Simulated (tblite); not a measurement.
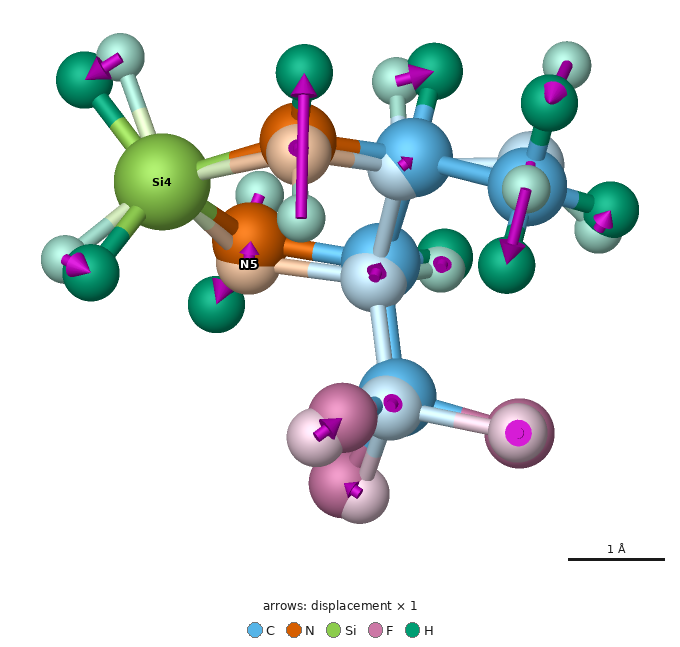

A relaxation of C4H9F3N2Si. The starting structure is drawn faded, the final one solid; purple arrows show the displacements, at their true length. The two geometries are superimposed by the best rigid fit.

The picture is a ball-and-stick view, seen at a tilt.

Theory: tblite, GFN2-xTB geometry optimisation, gas phase. 

**Which element moves most?**

Hydrogen: up to 1.55 Å, against 0.39 Å for fluorine.

**What happened in the run?**

An H atom moves most after the best rigid fit: 1.55 Å. Largest moves by element: H 1.55 Å, F 0.39 Å, C 0.32 Å, N 0.24 Å, Si 0.05 Å. Among the contacts that change: N–Si 1.809 → 1.716 Å, H–N 1.069 → 1.007 Å, C–F 1.402 → 1.344 Å, C–C 1.478 → 1.534 Å. Among the angles between lasting bonds that change: Si–N–H 106.7° → 123.2°, Si–N–H 111.4° → 125.4°, C–N–Si 99.4° → 113.3°. Among other motions, torsion angles change about C–C by about 35°. Over 146 geometry steps the energy falls by 25.4 kcal/mol. The run took 1.5 s on 1 thread of Intel(R) Xeon(R) CPU @ 2.60GHz, on a shared host.
